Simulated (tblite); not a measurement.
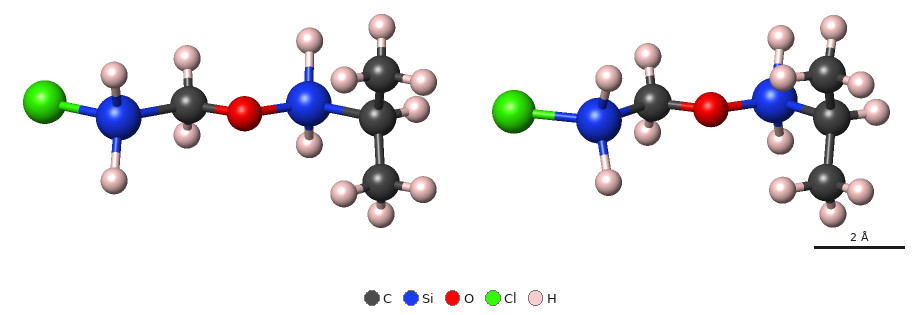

Two geometries of C$_{4}$H$_{13}$ClOSi$_{2}$, drawn at one scale. One is the start of a relaxation, the other its converged end. A ball-and-stick model, seen at a tilt.

All numbers below come from GFN2-xTB geometry optimisation, gas phase in tblite 0.8.0. 

Q: Which of the two is the end point?

A: The right one is the relaxed one. The atom that moves furthest after the best rigid fit is the Cl atom (0.81 Å). Largest moves by element: Cl 0.81 Å, H 0.79 Å, Si 0.51 Å, O 0.38 Å, C 0.32 Å. Near-neighbour distances that change, for instance: O–Si 1.676 → 1.621 Å, Cl–Si 2.056 → 2.016 Å, H–Si 1.496 → 1.460 Å, C–O 1.434 → 1.412 Å. Bond angles that change, for instance: O–C–Si 115.7° → 105.4°, Si–O–C 118.0° → 127.6°, C–Si–O 112.1° → 103.2°. The energy falls by 5.65 kcal/mol in 73 geometry steps.

The GFN2-xTB geometry optimisation behind this (21 atoms in its input) took 1.3 s of wall time on one thread of Arm Neoverse N1, with a peak memory of 0.18 GiB. The host was shared with other jobs, which can slow a run.
